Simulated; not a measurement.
# SmHf3As: what a guessed cell relaxes into, part 2 of 3

Where does this trial cell of SmHf3As go when cell and atoms are let free?

DFT PBE, scalar-relativistic, plane waves, PAW; 4f electrons in the core of a trivalent norm-conserving potential.

### Step 3. Rough relaxation on the coarse mesh

Input file input.yaml:

```yaml
crystal:
  lattice:
    - [4.50657962, 0.0, 0.0]
    - [0.0, 4.50657962, 0.0]
    - [0.0, 0.0, 4.50657962]
  atoms:
    - { symbol: Sm, position: [0.0, 0.0, 0.0] }
    - { symbol: Hf, position: [0.5, 0.0, 0.0] }
    - { symbol: Hf, position: [0.0, 0.5, 0.0] }
    - { symbol: Hf, position: [0.0, 0.0, 0.5] }
    - { symbol: As, position: [0.5, 0.5, 0.5] }
basis:
  ecutwfc: 690
kpoints:
  mp_grid: { grid: [4, 4, 4] }
hamiltonian:
  xc: pbe
  pseudopotentials:
    kind: paw
    paw: { Sm: "pseudopotentials/pbe/nc/lanthanide_3plus/Sm.nc.paw" }
scf:
  occupations: { method: gaussian, width: 0.1 }
  lower_state_search: "off"
output:
  forces: true
  stress: true
  eigenvalues: true
relax:
  adjacent_minimum: "off"
  f_tol: 0.04
  max_steps: 70
  cell: { stress_tol: 0.4 }
```

On the command line:

```sh
dft run input.yaml --threads 1 --pin off --max-ram 2560MiB --backend cpu --events-out ev --progress --plain --runs-dir out
```

The log of the run:

```text
Warning: RAYON_NUM_THREADS=1 ignored (pool sized by the plan → 1); use --threads N
Sm: read from a norm-conserving record beside PAW files; such a site has no one-centre terms, and under a hybrid no exact exchange with its core (scaled_semilocal), whatever hamiltonian.pseudopotentials.frozen_core_exchange says
Engine: dft, aarch64-unknown-linux-gnu
Pseudopotentials: kind: paw
Pseudopotential: Sm, nc, valence charge 11, recommended cutoff 680.284656 eV (normal), <dir>
Pseudopotential: Hf, paw, valence charge 26, recommended cutoff 420 eV (normal), Hf.paw
Pseudopotential: As, paw, valence charge 15, recommended cutoff 420 eV (normal), As.paw
Functional definition: PBE
  parameter kappa = 0.804
  parameter beta = 0.06672455060314922
  exchange = pbe_x(kappa = kappa, mu = beta*pi^2/3)
  correlation = pbe_c(beta = beta)
Crystal: 5 atoms, lattice volume = 91.525 Å³
Basis set: ecut = 690 eV, 3791 PW (Γ), exchange–correlation on 80×80×80 points (8 copies of the dense FFT grid, shifted against one another)
Bands: 63, of which v1, the nominal top of the filled ones, is band 52 counted from 1 (51 counted from 0)
Symmetry: 48 space group operations
Space group: Pm-3m (ITA 221), of the structure as read, at distance tolerance 4.5e-5 Å
k-points: 10 of 64
Non-local potential: Sm, projectors of the file, l = 0: 2, l = 1: 2, l = 2: 2, l = 3: 1
Non-local potential: Hf, projectors of the file, l = 0: 3, l = 1: 2, l = 2: 2, l = 3: 3
Non-local potential: As, projectors of the file, l = 0: 2, l = 1: 2, l = 2: 3, l = 3: 1
PAW form: soft (Blöchl's): semilocal exchange-correlation on the pseudo side does not see the compensation charge
PAW one-centre angular grid: Hf, 590 points (default); XC on 64 Gauss nodes
PAW one-centre angular grid: As, 590 points (default); XC on 64 Gauss nodes
Initial density: superposition of atomic densities (chi_scale 0.1, normalization cell, long waves kept (reshape's long-wave potential 0.00 eV rms))
Initial wavefunctions: pseudopotential atomic-orbital guess
Functional: x = pbe(κ = 0.804, μ = 0.2195149727645171), c = pbe(β = 0.06672455060314922)
SCF iter   1: F=—  HF=-53115.428632 eV  |F-HF|=—  |Δ(HF+E_count)|=         —  Δρ=1.44e-1  dr2=7.21e1  ethr=3.10e-3  ⟨swp⟩=5.8  Hψ=2597  notcnv=0
preconditioner: auto → Kerker (q_TF=auto, 2.787 Å⁻¹)  [metal: Δε(μ)=0.063 eV  Ē_g=19.478 eV  σ=0.100 eV  W_gap=0.34  n_scr=26 (ndim 8)  ℏωp=38.0 eV  f_vac=0.000  D(μ)=5.94/eV (n_scr^D=80)]
SCF iter   2: F=—  HF=-53104.503861 eV  |F-HF|=—  |Δ(HF+E_count)|=    1.09e1  Δρ=8.92e-2  dr2=2.87e1  ethr=3.10e-3  ⟨swp⟩=3.0  Hψ=1271  notcnv=0  defer=45
SCF iter   3: F=—  HF=-53097.856825 eV  |F-HF|=—  |Δ(HF+E_count)|=    6.65e0  Δρ=2.51e-2  dr2=8.24e-1  ethr=3.10e-3  ⟨swp⟩=3.5  Hψ=1406  notcnv=0  defer=34
SCF iter   4: F=—  HF=-53097.557490 eV  |F-HF|=—  |Δ(HF+E_count)|=   2.99e-1  Δρ=1.42e-2  dr2=2.24e-1  ethr=7.92e-4  ⟨swp⟩=2.6  Hψ=1291  notcnv=0  defer=39
SCF iter   5: F=—  HF=-53097.519490 eV  |F-HF|=—  |Δ(HF+E_count)|=   3.80e-2  Δρ=5.55e-3  dr2=6.57e-2  ethr=2.16e-4  ⟨swp⟩=2.1  Hψ=1090  notcnv=0  defer=39
SCF iter   6: F=—  HF=-53097.497102 eV  |F-HF|=—  |Δ(HF+E_count)|=   2.24e-2  Δρ=2.39e-3  dr2=8.13e-3  ethr=6.32e-5  ⟨swp⟩=2.0  Hψ=917  notcnv=0  defer=39
SCF iter   7: F=—  HF=-53097.495682 eV  |F-HF|=—  |Δ(HF+E_count)|=   1.42e-3  Δρ=1.45e-3  dr2=2.26e-3  ethr=7.81e-6  ⟨swp⟩=2.3  Hψ=961  notcnv=0  defer=40
SCF iter   8: F=—  HF=-53097.495304 eV  |F-HF|=—  |Δ(HF+E_count)|=   3.78e-4  Δρ=2.71e-4  dr2=7.17e-5  ethr=2.18e-6  ⟨swp⟩=2.4  Hψ=944  notcnv=0  defer=40
SCF iter   9: F=—  HF=-53097.495290 eV  |F-HF|=—  |Δ(HF+E_count)|=   1.33e-5  Δρ=1.11e-4  dr2=1.24e-5  ethr=6.90e-8  ⟨swp⟩=2.3  Hψ=1070  notcnv=0  defer=40
SCF iter  10: F=—  HF=-53097.495285 eV  |F-HF|=—  |Δ(HF+E_count)|=   4.98e-6  Δρ=2.45e-5  dr2=7.71e-7  ethr=1.19e-8  ⟨swp⟩=2.0  Hψ=1039  notcnv=0  defer=40
SCF iter  11: F=-53097.495285 eV  HF=-53097.495285 eV  |F-HF|=6.16e-8  |Δ(HF+E_count)|=   9.95e-8  Δρ=6.83e-6  dr2=5.16e-8  ethr=9.62e-11  ⟨swp⟩=12.0  Hψ=3697  notcnv=0
SCF 1 converged in 11 iterations: F = -53097.495285 eV  dr2 = 5.16e-8
relax step   1: F+E_penalty+E_count = -53097.49528526 eV  Δ(F+E_penalty+E_count) = +0.000e0 eV  max|allowed force component| = 2.417e-29 eV/Å  Δτ_max = 0.0000 Å  P = +49.567 GPa  Ω = 91.525 Å³  (11 SCF iters, dr2 threshold 1.00e-7 eV, accepted)
Crystal: 5 atoms, lattice volume = 105.574 Å³
Basis set: ecut = 690 eV, 4385 PW (Γ), exchange–correlation on 80×80×80 points (8 copies of the dense FFT grid, shifted against one another)
Initial density: handed on by an earlier stage of this run
Initial wavefunctions: those handed on with the density
iter 1 solved again at ethr=2.89e-3 eV; its pass at ethr=3.10e-3 eV (dr2=3.01e0 eV) is discarded
SCF iter   1: F=—  HF=-53101.123977 eV  |F-HF|=—  |Δ(HF+E_count)|=         —  Δρ=2.77e-2  dr2=3.00e0  ethr=2.89e-3  ⟨swp⟩=1.7  Hψ=3213  notcnv=0
preconditioner: auto → Resta (q_TF=auto, 2.721 Å⁻¹)  ε∞=4.9  [insulator: Δε(μ)=0.136 eV  Ē_g=16.935 eV  σ=0.100 eV  W_gap=0.51  n_scr=32 (ndim 8)  ℏωp=33.5 eV  f_vac=0.000  D(μ)=3.90/eV (n_scr^D=26)  ε∞_Penn≈4.9]
SCF iter   2: F=—  HF=-53100.653924 eV  |F-HF|=—  |Δ(HF+E_count)|=   4.70e-1  Δρ=1.29e-2  dr2=4.77e-1  ethr=2.89e-3  ⟨swp⟩=2.1  Hψ=879  notcnv=0
SCF iter   3: F=—  HF=-53100.547520 eV  |F-HF|=—  |Δ(HF+E_count)|=   1.06e-1  Δρ=4.64e-3  dr2=8.86e-2  ethr=4.59e-4  ⟨swp⟩=2.0  Hψ=906  notcnv=0  defer=21
SCF iter   4: F=—  HF=-53100.528263 eV  |F-HF|=—  |Δ(HF+E_count)|=   1.93e-2  Δρ=1.17e-3  dr2=1.09e-3  ethr=8.52e-5  ⟨swp⟩=2.0  Hψ=863  notcnv=0  defer=21
SCF iter   5: F=—  HF=-53100.528373 eV  |F-HF|=—  |Δ(HF+E_count)|=   1.10e-4  Δρ=3.12e-4  dr2=9.40e-5  ethr=1.05e-6  ⟨swp⟩=2.5  Hψ=1122  notcnv=0  defer=21
SCF iter   6: F=—  HF=-53100.528371 eV  |F-HF|=—  |Δ(HF+E_count)|=   1.95e-6  Δρ=1.17e-4  dr2=1.76e-5  ethr=9.04e-8  ⟨swp⟩=2.1  Hψ=1132  notcnv=0  defer=25
SCF iter   7: F=—  HF=-53100.528359 eV  |F-HF|=—  |Δ(HF+E_count)|=   1.12e-5  Δρ=3.09e-5  dr2=6.46e-7  ethr=1.70e-8  ⟨swp⟩=2.0  Hψ=1024  notcnv=0  defer=25
SCF iter   8: F=-53100.528360 eV  HF=-53100.528360 eV  |F-HF|=5.33e-9  |Δ(HF+E_count)|=   2.57e-7  Δρ=1.28e-5  dr2=1.64e-7  ethr=4.81e-10  ⟨swp⟩=10.6  Hψ=2984  notcnv=0
SCF 2 converged in 8 iterations: F = -53100.528360 eV  dr2 = 1.64e-7
relax step   2: F+E_penalty+E_count = -53100.52835972 eV  Δ(F+E_penalty+E_count) = -3.033e0 eV  max|allowed force component| = 3.308e-29 eV/Å  Δτ_max = 0.0000 Å  P = +22.683 GPa  Ω = 105.574 Å³  energy of the carried Pulay correction = -4.749e-4 eV  (8 SCF iters, dr2 threshold 5.00e-7 eV, accepted)
Crystal: 5 atoms, lattice volume = 121.209 Å³
Basis set: ecut = 690 eV, 4945 PW (Γ), exchange–correlation on 80×80×80 points (8 copies of the dense FFT grid, shifted against one another)
SCF iter   1: F=—  HF=-53102.621091 eV  |F-HF|=—  |Δ(HF+E_count)|=         —  Δρ=2.80e-2  dr2=3.73e0  ethr=3.10e-3  ⟨swp⟩=7.6  Hψ=2501  notcnv=0
preconditioner: auto → Resta (q_TF=auto, 2.660 Å⁻¹)  ε∞=6.2  [insulator: Δε(μ)=0.165 eV  Ē_g=12.250 eV  σ=0.100 eV  W_gap=0.54  n_scr=32 (ndim 8)  ℏωp=27.8 eV  f_vac=0.000  D(μ)=5.82/eV (n_scr^D=56)  ε∞_Penn≈6.2]
SCF iter   2: F=—  HF=-53102.103939 eV  |F-HF|=—  |Δ(HF+E_count)|=   5.17e-1  Δρ=1.39e-2  dr2=7.69e-1  ethr=3.10e-3  ⟨swp⟩=2.3  Hψ=790  notcnv=0  defer=16
preconditioner: auto → Kerker (q_TF=auto, 2.660 Å⁻¹)  [metal: Δε(μ)=0.089 eV  Ē_g=12.339 eV  σ=0.100 eV  W_gap=0.46  n_scr=32 (ndim 8)  ℏωp=27.8 eV  f_vac=0.000  D(μ)=7.63/eV (n_scr^D=80)]
SCF iter   3: F=—  HF=-53101.971502 eV  |F-HF|=—  |Δ(HF+E_count)|=   1.32e-1  Δρ=5.52e-3  dr2=1.10e-1  ethr=7.39e-4  ⟨swp⟩=2.1  Hψ=840  notcnv=0  defer=35
SCF iter   4: F=—  HF=-53101.947163 eV  |F-HF|=—  |Δ(HF+E_count)|=   2.43e-2  Δρ=1.12e-3  dr2=2.38e-3  ethr=1.05e-4  ⟨swp⟩=2.0  Hψ=1045  notcnv=0  defer=36
SCF iter   5: F=—  HF=-53101.946681 eV  |F-HF|=—  |Δ(HF+E_count)|=   4.81e-4  Δρ=7.18e-4  dr2=5.56e-4  ethr=2.28e-6  ⟨swp⟩=3.0  Hψ=1283  notcnv=0  defer=36
SCF iter   6: F=—  HF=-53101.946522 eV  |F-HF|=—  |Δ(HF+E_count)|=   1.59e-4  Δρ=3.17e-4  dr2=1.31e-4  ethr=5.35e-7  ⟨swp⟩=2.9  Hψ=1269  notcnv=0  defer=36
SCF iter   7: F=—  HF=-53101.946432 eV  |F-HF|=—  |Δ(HF+E_count)|=   9.03e-5  Δρ=1.15e-4  dr2=1.69e-5  ethr=1.26e-7  ⟨swp⟩=2.0  Hψ=1067  notcnv=0  defer=36
SCF iter   8: F=—  HF=-53101.946425 eV  |F-HF|=—  |Δ(HF+E_count)|=   7.67e-6  Δρ=4.15e-5  dr2=2.97e-6  ethr=1.62e-8  ⟨swp⟩=2.0  Hψ=1065  notcnv=0  defer=36
SCF iter   9: F=—  HF=-53101.946425 eV  |F-HF|=—  |Δ(HF+E_count)|=   7.62e-7  Δρ=1.83e-5  dr2=5.14e-7  ethr=2.86e-9  ⟨swp⟩=2.0  Hψ=1111  notcnv=0  defer=36
SCF iter  10: F=-53101.946425 eV  HF=-53101.946425 eV  |F-HF|=6.15e-8  |Δ(HF+E_count)|=   6.27e-8  Δρ=6.34e-6  dr2=6.73e-8  ethr=4.81e-10  ⟨swp⟩=11.9  Hψ=3166  notcnv=0
SCF 3 converged in 10 iterations: F = -53101.946425 eV  dr2 = 6.73e-8
relax step   3: F+E_penalty+E_count = -53101.94642520 eV  Δ(F+E_penalty+E_count) = -1.418e0 eV  max|allowed force component| = 4.102e-29 eV/Å  Δτ_max = 0.0000 Å  P = +8.677 GPa  Ω = 121.209 Å³  energy of the carried Pulay correction = -9.304e-4 eV  (10 SCF iters, dr2 threshold 5.00e-7 eV, accepted)
[... 14 lines left out ...]
relax step   4: F+E_penalty+E_count = -53102.35615371 eV  Δ(F+E_penalty+E_count) = -4.097e-1 eV  max|allowed force component| = 3.787e-30 eV/Å  Δτ_max = 0.0000 Å  P = +2.215 GPa  Ω = 133.415 Å³  energy of the carried Pulay correction = -1.243e-3 eV  (9 SCF iters, dr2 threshold 5.00e-7 eV, accepted)
[... 13 lines left out ...]
relax step   5: F+E_penalty+E_count = -53102.39004123 eV  Δ(F+E_penalty+E_count) = -3.389e-2 eV  max|allowed force component| = 1.246e-29 eV/Å  Δτ_max = 0.0000 Å  P = -0.299 GPa  Ω = 139.365 Å³  energy of the carried Pulay correction = -1.384e-3 eV  (8 SCF iters, dr2 threshold 5.00e-7 eV, accepted)
Basis set: ecut = 690 eV, 5743 PW (Γ), exchange–correlation on 90×90×90 points (8 copies of the dense FFT grid, shifted against one another)
Initial wavefunctions: pseudopotential atomic-orbital guess (no wavefunctions were taken with the density)
iter 1 solved again at ethr=1.72e-7 eV; its pass at ethr=3.10e-3 eV (dr2=1.79e-4 eV) is discarded
SCF iter   1: F=—  HF=-53102.423225 eV  |F-HF|=—  |Δ(HF+E_count)|=         —  Δρ=7.99e-4  dr2=8.62e-5  ethr=1.72e-7  ⟨swp⟩=7.0  Hψ=4308  notcnv=0
preconditioner: auto → Kerker (q_TF=auto, 2.598 Å⁻¹)  [metal: Δε(μ)=0.087 eV  Ē_g=12.151 eV  σ=0.100 eV  W_gap=0.46  n_scr=32 (ndim 8)  ℏωp=25.9 eV  f_vac=0.000  D(μ)=6.85/eV (n_scr^D=80)]
SCF iter   2: F=—  HF=-53102.423374 eV  |F-HF|=—  |Δ(HF+E_count)|=   1.49e-4  Δρ=4.23e-4  dr2=2.32e-5  ethr=8.29e-8  ⟨swp⟩=2.1  Hψ=961  notcnv=0
SCF iter   3: F=—  HF=-53102.423442 eV  |F-HF|=—  |Δ(HF+E_count)|=   6.87e-5  Δρ=3.23e-5  dr2=8.51e-7  ethr=2.23e-8  ⟨swp⟩=2.6  Hψ=1130  notcnv=0
SCF iter   4: F=—  HF=-53102.423375 eV  |F-HF|=—  |Δ(HF+E_count)|=   6.73e-5  Δρ=1.20e-5  dr2=7.35e-8  ethr=8.18e-10  ⟨swp⟩=3.0  Hψ=1344  notcnv=0
SCF iter   5: F=—  HF=-53102.423375 eV  |F-HF|=—  |Δ(HF+E_count)|=   4.32e-8  Δρ=2.34e-6  dr2=6.94e-9  ethr=7.07e-11  ⟨swp⟩=2.1  Hψ=1107  notcnv=0
SCF iter   6: F=-53102.423375 eV  HF=-53102.423375 eV  |F-HF|=1.12e-9  |Δ(HF+E_count)|=  6.11e-10  Δρ=7.78e-7  dr2=1.64e-9  ethr=3.08e-12  ⟨swp⟩=5.9  Hψ=2355  notcnv=0
SCF 6 converged in 6 iterations: F = -53102.423375 eV  dr2 = 1.64e-9
relax step   6: F+E_penalty+E_count = -53102.42337510 eV  Δ(F+E_penalty+E_count) = -3.333e-2 eV  max|allowed force component| = 4.128e-30 eV/Å  Δτ_max = 0.0000 Å  P = +0.048 GPa  Ω = 139.365 Å³  stress off target by 4.78e-2 GPa  SCF on the basis re-selected at this cell (its energy is not comparable with the rows above)  (6 SCF iters)
basis re-selected at this cell: Δ(F+E_penalty+E_count) = -3.333e-2 eV, ΔP = +0.347 GPa vs the last step (what re-selecting the basis moved, of the pressure what is left beyond the Pulay correction that the steps carried, after the strain that the cell walked since its last selection, with what the two solves' SCF thresholds leave and, on support functions, any second-order correction that the steps lacked; it is no measure of the basis error at this ecutwfc). The dense FFT grid was sized anew with the basis: this SCF ran on 45×45×45 points, the steps before it on 40×40×40, so part of this shift can come from that change (see relax.cell in the input reference). This SCF's stress stands 4.78e-2 GPa from its target on what of the cell is left free (relax.cell.stress_tol is 4.00e-1 GPa) and its largest allowed force component is 4.13e-30 eV/Å (relax.f_tol is 4.00e-2 eV/Å): within both
SCF converged after 6 iterations
Free energy (F): -53102.423375 eV
Harris-Foulkes:  -53102.423375 eV  (|F-HF|=1.12e-9)
Internal energy: -53102.389137 eV  (E = F + TS)
E sigma→0 (E₀):  -53102.406256 eV
Entropy (-TS):   -0.034238 eV (-6.848 meV/atom)
Fermi energy:    13.073500 eV
--- Per-component energies (eV) ---
  E_band       = -721.065985
  E_kinetic    = 1644.177698
  E_local      = -21337.038500  (includes V_loc(G=0)·N_el)
  E_nonlocal   = -4371.096282
  E_hartree    = 9952.246493
  E_xc         = -1250.909914
  E_vxc        = -1064.684866  (∫ρ·V_xc dr)
  E_paw        = -22615.869086  (= ΣΔE_a)
  E_vpaw       = 4503.081013  (= ΣTr[D̂ρ^β])
  E_aug_tail   = -0.000003  (compensation charges beyond the density's cutoff)
  E_ewald      = -15123.899544
  E_smearing   = -0.034238  (= −TS)
  E_closure    = -0.000000  (closes the sum)
  Σ components = -53102.423375   (vs F -53102.423375, Δ=0.00e0)
--- Forces (eV/Å), atoms counted from 1 ---
  atom   1  Sm    -0.00000000     0.00000000    -0.00000000
  atom   2  Hf    -0.00000000     0.00000000     0.00000000
  atom   3  Hf    -0.00000000    -0.00000000    -0.00000000
  atom   4  Hf    -0.00000000    -0.00000000     0.00000000
  atom   5  As     0.00000000    -0.00000000     0.00000000
  max |Σ_I F_I| component: 1.09e-29 eV/Å
--- Stress (GPa, compression-positive) ---
        0.047774       0.000000      -0.000000
        0.000000       0.047774       0.000000
       -0.000000       0.000000       0.047774
  P = ⅓ Tr σ = 0.0478 GPa (0.478 kbar)
--- Band table (eV; the first three rows and the last of 10) ---
  k-point 0: bands = ["-49.7141", "-49.7042", "-49.7042", "-26.3466", "-22.5223", "-22.5223", "-22.5223", "-22.5221", "-22.5221", "-18.5644", "-18.5644", "-18.5644", "-18.3474", "-18.3474", "-18.3474", "-18.3297", "-18.3297", "-18.3297", "-5.9076", "-5.9076", "-5.9076", "0.2757", "0.2757", "0.2757", "0.2802", "0.2802", "0.2802", "0.3176", "0.3254", "0.3254", "0.3254", "0.3326", "0.3326", "0.3398", "0.3398", "0.3398", "0.3461", "0.3461", "0.3461", "0.3891", "0.3891", "0.3891", "2.9981", "9.4425", "10.2889", "10.2889", "10.2889", "10.8244", "10.8244", "11.7079", "11.7079", "11.7079", "12.3460", "12.3460", "13.5406", "14.6927", "14.6927", "14.6927", "16.6058", "16.6058", "16.6058", "16.6561", "17.0967"]
  k-point 1: bands = ["-49.7128", "-49.7052", "-49.7042", "-26.3713", "-22.5223", "-22.5223", "-22.5223", "-22.5222", "-22.5221", "-18.5557", "-18.5557", "-18.4636", "-18.3512", "-18.3512", "-18.3478", "-18.3347", "-18.3347", "-18.3281", "-6.2064", "-5.9166", "-5.9166", "0.2754", "0.2765", "0.2765", "0.2797", "0.2797", "0.2803", "0.3194", "0.3257", "0.3257", "0.3261", "0.3306", "0.3326", "0.3382", "0.3386", "0.3386", "0.3440", "0.3440", "0.3448", "0.3664", "0.3859", "0.3859", "3.0878", "9.0555", "10.3600", "10.4475", "10.4475", "11.0249", "11.1482", "11.9585", "11.9585", "11.9710", "12.5531", "13.6460", "13.7261", "14.4385", "14.8619", "14.8619", "15.5503", "15.5503", "15.6779", "16.0688", "16.6073"]
  k-point 2: bands = ["-49.7108", "-49.7069", "-49.7042", "-26.3957", "-22.5223", "-22.5223", "-22.5223", "-22.5222", "-22.5221", "-18.5461", "-18.5461", "-18.3710", "-18.3578", "-18.3578", "-18.3483", "-18.3376", "-18.3376", "-18.3162", "-6.4957", "-5.9256", "-5.9256", "0.2751", "0.2782", "0.2782", "0.2782", "0.2782", "0.2804", "0.3225", "0.3263", "0.3263", "0.3269", "0.3272", "0.3326", "0.3336", "0.3360", "0.3360", "0.3427", "0.3427", "0.3434", "0.3506", "0.3831", "0.3831", "3.1825", "8.6107", "10.4367", "10.5332", "10.5332", "11.2251", "11.9194", "12.0881", "12.7956", "12.7956", "13.0398", "13.3831", "13.6780", "13.6780", "14.1947", "14.4715", "15.7382", "15.9454", "15.9454", "16.4324", "16.6088"]
  k-point 9: bands = ["-49.7069", "-49.7069", "-49.7069", "-26.4920", "-22.5223", "-22.5223", "-22.5223", "-22.5221", "-22.5221", "-18.4093", "-18.4093", "-18.4093", "-18.3777", "-18.3777", "-18.3074", "-18.3074", "-18.3074", "-18.1948", "-6.5344", "-6.5344", "-6.5344", "0.2754", "0.2754", "0.2754", "0.2808", "0.2808", "0.2808", "0.3189", "0.3189", "0.3189", "0.3206", "0.3206", "0.3297", "0.3297", "0.3308", "0.3308", "0.3308", "0.3408", "0.3445", "0.3505", "0.3505", "0.3505", "3.2677", "10.5767", "10.5767", "10.5767", "11.4621", "11.4621", "11.4621", "13.4550", "13.5226", "13.5226", "13.5226", "14.5557", "15.0515", "15.0515", "15.0515", "15.3700", "15.3700", "15.8114", "15.8114", "15.8114", "16.4149"]
--- Relaxed structure (5 steps of the walk, 5 accepted, 1 SCFs on fresh bases) ---
  F+E_penalty+E_count = -53102.42337510 eV   max|allowed force component| = 4.128e-30 eV/Å   (the final SCF, on the basis selected at the relaxed cell)
  cell:  # Å, volume = 139.3653 Å³
    - [5.184635473540735, 7.190389231173855e-33, 1.5407439555097885e-33]
    - [9.244714505186907e-33, 5.184635473540734, 2.567906592516314e-34]
    - [-3.5950692295228405e-33, 2.567906592516314e-34, 5.184635473540734]
  atoms:
    - { symbol: Sm, position: [1.7083253783595396e-36, 4.340370668116452e-37, -3.6726213348941917e-37] }
    - { symbol: Hf, position: [0.5, -1.1129155598282323e-38, 3.004872001118218e-37] }
    - { symbol: Hf, position: [-3.271971734834632e-36, 0.5, 3.0048720011181646e-37] }
    - { symbol: Hf, position: [-2.3816392899499767e-36, 3.550200623670273e-36, 0.5] }
    - { symbol: As, position: [0.5, 0.5, 0.5] }
```

Wall time 50 s (1 thread of Arm Neoverse V2, shared host); peak memory 0.52 GiB.

The steps of the relaxation:

```csv
step,energy from step 1 (eV/cell),largest force component (eV/Å),pressure (GPa),volume (Å³)
1,0.0000,0.0000,49.57,91.53
2,-3.0331,0.0000,22.68,105.57
3,-4.4511,0.0000,8.68,121.21
4,-4.8609,0.0000,2.21,133.41
5,-4.8948,0.0000,-0.30,139.37
6,-4.9281,0.0000,0.05,139.37
```

Step 1 is the start. Step 6 repeats the geometry before it on a plane-wave basis chosen anew for that cell, so its energy need not be comparable with the rows above.

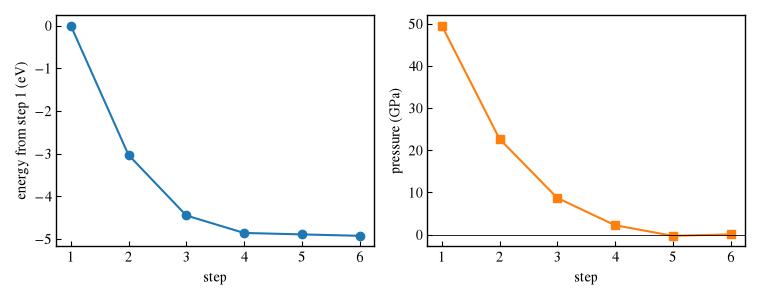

Energy and pressure along the relaxation.

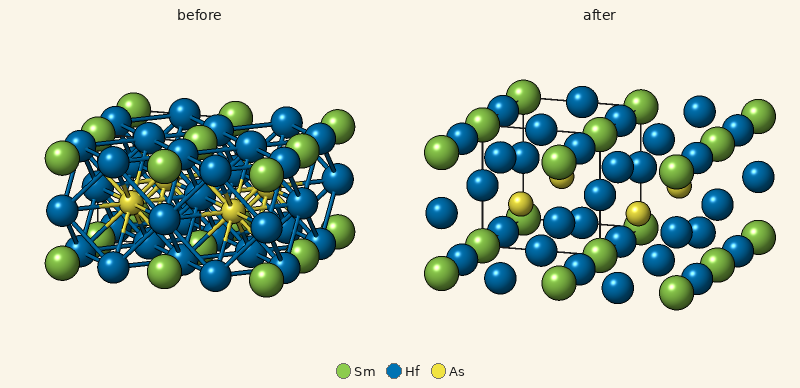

The structure before (left) and after (right) the relaxation, drawn at the same scale.

|  | before | after | change |
| --- | --- | --- | --- |
| a (Å) | 4.507 | 5.185 | +15.0 % |
| b (Å) | 4.507 | 5.185 | +15.0 % |
| c (Å) | 4.507 | 5.185 | +15.0 % |
| volume (Å³/atom) | 18.31 | 27.87 | +52.3 % |
| shortest distance (Å) | 2.253 | 2.592 | +15.0 % |
| space group (0.01 Å) | Pm-3m | Pm-3m | same |

Forces and stress were held to the start's 48 operations: a distortion of lower symmetry was not tested.

[end of part 2 of 3]
